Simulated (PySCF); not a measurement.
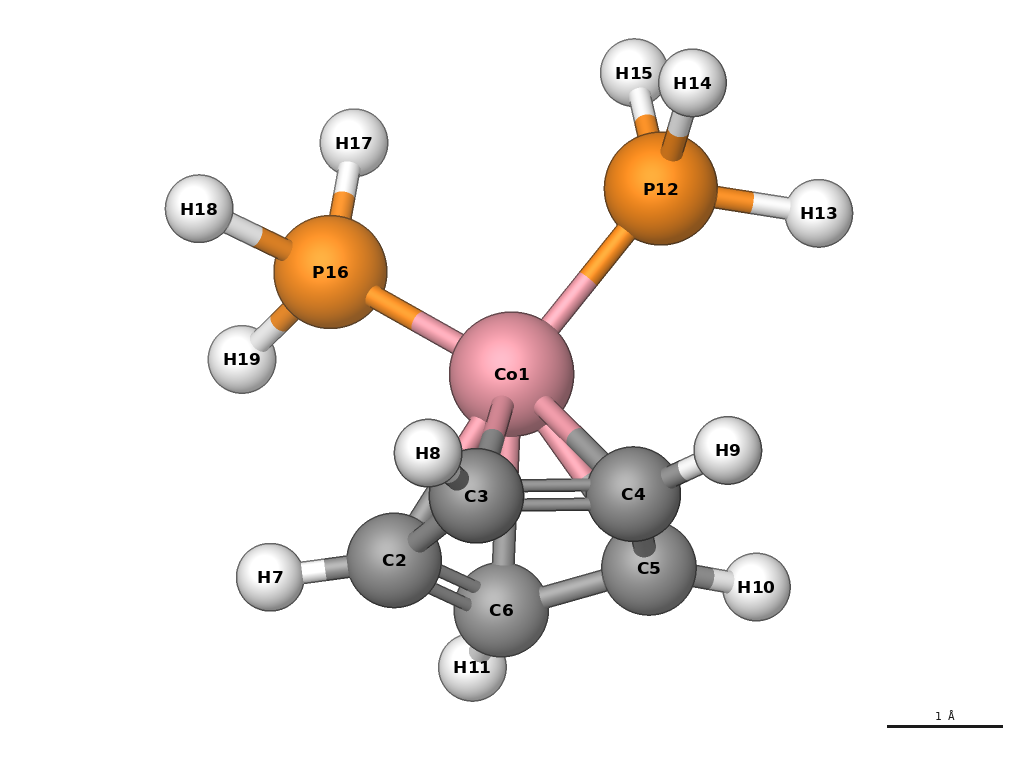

Atoms carry their numbers in the input. The species is neutral and a spin singlet. Computed geometry: PBE0-D3(BJ)/def2-SVP optimisation. No frequency run is at hand to confirm it as a minimum.

What are the angles Co1–C2–C3, Co1–C3–C2, Co1–C4–C5, Co1–C5–C6, C2–Co1–C3, C2–Co1–P16, C3–C4–H9, C4–C5–C6, C5–Co1–P16, C5–C6–H11, C6–Co1–P12, C6–Co1–P16?

```tsv
angle	degrees
Co1–C2–C3	72.0
Co1–C3–C2	67.8
Co1–C4–C5	70.6
Co1–C5–C6	70.4
C2–Co1–C3	40.3
C2–Co1–P16	97.3
C3–C4–H9	125.7
C4–C5–C6	107.8
C5–Co1–P16	144.3
C5–C6–H11	126.6
C6–Co1–P12	140.8
C6–Co1–P16	108.2
```

The PBE0-D3(BJ)/def2-SVP geometry optimisation behind this (19 atoms in its input) took 4.5 min of wall time on 2 threads of AMD EPYC 7B13, with a peak memory of 0.97 GiB. The host was shared with other jobs, which can slow a run.
